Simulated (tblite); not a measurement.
**Frequency calculation, with input and output: C$_{2}$H$_{4}$AsGe**

System: C$_{2}$H$_{4}$AsGe, multiplicity 2.
Method: GFN2-xTB harmonic vibrations, gas phase (tblite 0.8.0).

It belongs to a series of runs on one base structure; here: H removed from sp C.

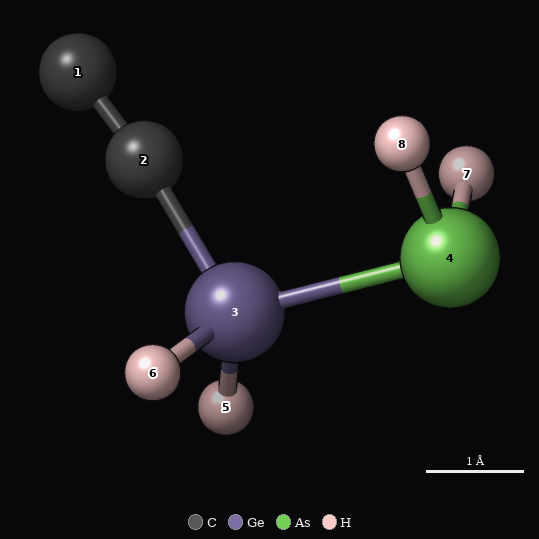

*The structure (ball-and-stick view, seen at a tilt; atoms are numbered from 1 in the order of the input). Sticks mark near contacts.*

Bond lengths as drawn: As–Ge 2.40 Å, As–H 1.50 Å, C–C 1.20 Å, C–Ge 1.92 Å and Ge–H 1.52 Å.

### Input
```
{"job": {"kind": "ir", "xc": "GFN2-xTB", "basis": "xTB"}, "charge": 0, "multiplicity": 2}
C     -1.567759     2.270902     0.373206
C     -1.102645     1.176078     0.215772
Ge    -0.551001    -0.648437    -0.028057
As     1.834470    -0.768178    -0.239254
H     -1.325486    -1.167583    -1.232492
H     -1.127061    -1.425188     1.148518
H      1.837367     0.400811    -1.179321
H      2.011172     0.171007     0.917063
```

The first line tells a small driver script what to run in tblite; the rest is the geometry in Å.

Launch command:
```bash
OMP_NUM_THREADS=1 python <driver script> task.json out
```

### Output
```
mode    cm-1     km/mol
  1      72.8      3.56
  2      79.7      2.30
  3     154.5      0.01
  4     178.9      7.20
  5     239.0      1.87
  6     318.5     37.87
  7     467.6     37.34
  8     547.7     53.10
  9     548.9     11.07
 10     663.7      0.02
 11     670.7     15.53
 12     837.9    326.84
 13     997.8    119.20
 14    1794.0    335.61
 15    1865.3    384.57
 16    1922.4    900.63
 17    1930.3    392.81
 18    2176.1    101.37
```

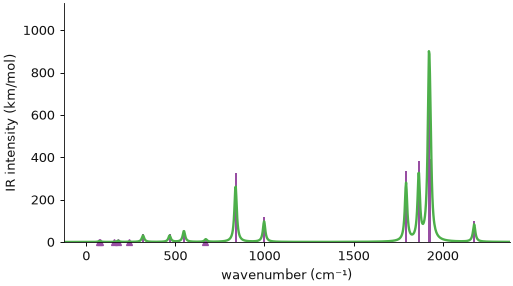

*Harmonic infrared spectrum, unscaled: sticks (degenerate modes added up, dark ones marked on the axis) with a Lorentzian envelope of 16 cm⁻¹ full width, scaled to the tallest stick.*

18 modes from 73 to 2176 cm⁻¹, none imaginary. The strongest line is at 1922 cm⁻¹ (901 km/mol).

### Results in brief

| quantity | value |
| --- | --- |
| outcome | converged |
| total energy | −283.7144 eV |
| zero-point energy | 22.1100 kcal/mol |
| hardware | 1 CPU thread, shared host |
| peak memory | 0.18 GiB |

Timing: the GFN2-xTB harmonic vibrations run behind this (8 atoms in its input) took 0.23 s on one thread of Arm Neoverse N1. The machine was shared with other jobs, which can slow a run.
